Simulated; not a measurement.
BNH4: several calculations on one system

### Relaxation

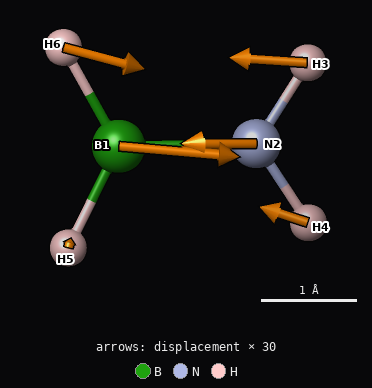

This is a relaxation of BNH$_{4}$. The starting structure is drawn; orange arrows show the displacements, 30 times their true length. The two geometries are superimposed by the best rigid fit.

The picture is a ball-and-stick view, seen face on.

The run was meant to prepare an end point of a later path (reaction) calculation, from a guessed geometry; whether the relaxed structure still is that end point isn't judged here.

Method: RKS PBE0-D4/def2-SVPD. (no spin polarisation; force threshold 0.03 eV/Å; at most 50 steps)

What happened in the run?

Answer. The largest move after the best rigid fit is that of B1, 0.044 Å. By element the largest moves are B 0.044 Å, H 0.031 Å, N 0.028 Å. Among the contacts that change: B1–N2 1.460 → 1.389 Å, B1–H5 1.195 → 1.207 Å. Bond angles that change, for instance: H5–B1–H6 124.6° → 122.0°, N2–B1–H5 116.8° → 119.0°. Over 4 geometry steps the energy falls by 0.100 eV. Largest force component: 2.7 eV/Å at the start, 0.0074 eV/Å at the end. Cost: 5.6 s on 1 thread of Arm Neoverse V2, with other jobs on the host, peak memory 0.12 GiB.

### Relaxation

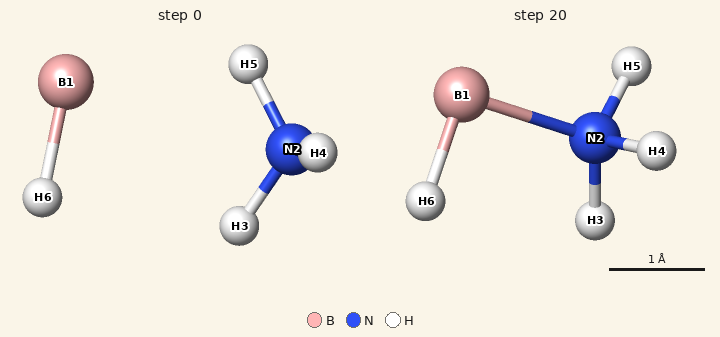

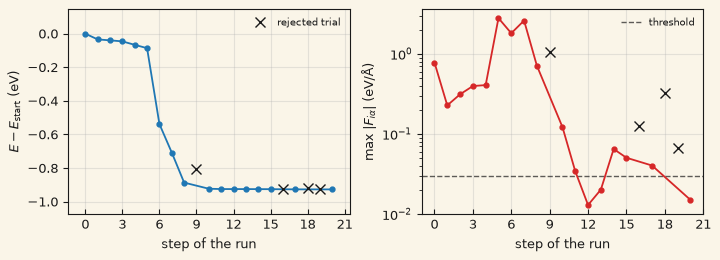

First and last geometry of a relaxation of BNH₄, with the history of the run. Style: ball-and-stick. Shown at a tilt.

The run was meant to prepare an end point of a later path (reaction) calculation, from a guessed geometry; whether the relaxed structure still is that end point isn't judged here.

These are results of an electronic-structure code, RKS PBE0-D4/def2-SVPD, not measurements.

Input
```yaml
crystal:
  periodic: [false, false, false]
  atoms:
    - { symbol: B, position_ang: [-0.153281, 0.293422, -0.737889] }
    - { symbol: "N", position_ang: [1.347487, -0.18383, 1.509085] }
    - { symbol: H, position_ang: [0.513556, -0.69536, 1.770313] }
    - { symbol: H, position_ang: [1.225404, 0.818782, 1.594309] }
    - { symbol: H, position_ang: [1.701787, -0.446814, 0.573954] }
    - { symbol: H, position_ang: [-1.171752, 0.2138, -0.022173] }
basis:
  gaussian: { orbitals: def2-SVPD }
hamiltonian:
  xc: pbe0
  dispersion: d4
relax:
  f_tol: 0.03
  max_steps: 50
```

Launched with:
```bash
dft run input.yaml --threads 1 --pin off --max-ram 2048MiB --backend cpu --events-out ev --progress --plain --runs-dir out
```

**Did the run converge, and what did it change?**

It converged. N2 moves most after the best rigid fit: 0.66 Å. By element the largest moves are N 0.66 Å, B 0.45 Å, H 0.26 Å. Among the contacts that change: B1–N2 2.744 → 1.645 Å, N2–H5 1.034 → 1.017 Å, N2–H3 1.013 → 1.030 Å, B1–H6 1.247 → 1.238 Å. New bonds form, among them: B1–N2 (2.74 → 1.64 Å). Among the angles between lasting bonds that change: H3–N2–H4 112.3° → 107.4°, H3–N2–H5 112.8° → 109.2°. After 16 accepted moves (20 points after the start) the energy has fallen by 0.927 eV. Largest force component: 0.78 eV/Å at the start, 0.015 eV/Å at the end. The line search rejected the trial steps at points 9, 16, 18, 19 of the run, counted from 0. The forces were under the threshold at step 12 (counted from 0), but the run went on from there. The run took 21 s on 1 thread of Arm Neoverse V2, on a shared host, peak memory 0.12 GiB.

Limits of the set-up: the start holds two separate molecules, 2.4 Å apart at their closest, whose relative position is a soft coordinate.

### Path

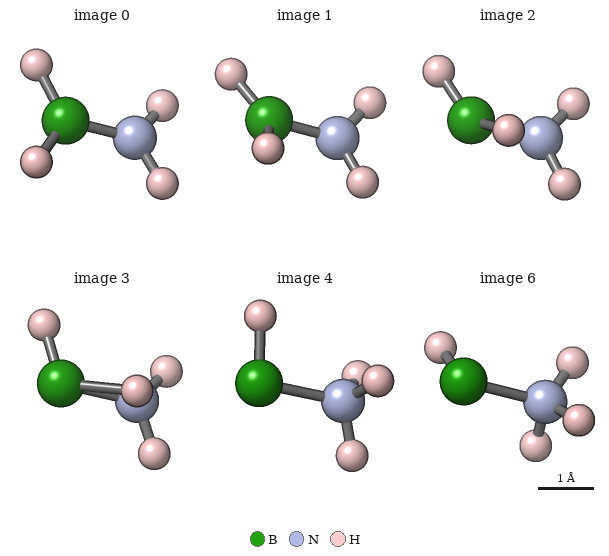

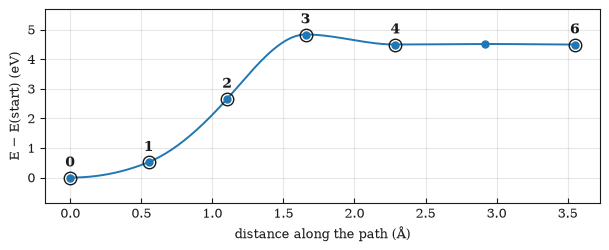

A nudged-elastic-band calculation for BNH$_{4}$. Images are numbered from 0 (start) to 6 (end). A ball-and-stick model, seen at a tilt.

These are results of RKS PBE0-D4/def2-SVPD, not measurements. Set-up: 5 movable images; climbing image; force threshold 0.05 eV/Å; iteration limit 60; starting path through a guess of the saddle point.

**Describe the mechanism and the energy profile.**

The highest point, image 3, lies 4.84 eV above the start and 0.34 eV above the end; the end is at +4.50 eV relative to the start. The path has more than one stage, and so few images may leave a stage unresolved. Breaking: B–H (1.21 → 2.22 Å). Forming: H–N (2.24 → 1.02 Å). The band converged in 15 iterations. The largest component of the band force went from 9.2 to 0.02 eV/Å. The climbing image converged on the top of the path. Its vibrational analysis gives one imaginary mode (1315i cm⁻¹), as a transition state must have.

Cost: 71 s on 1 thread of Arm Neoverse V2 (shared host), peak memory 0.12 GiB.
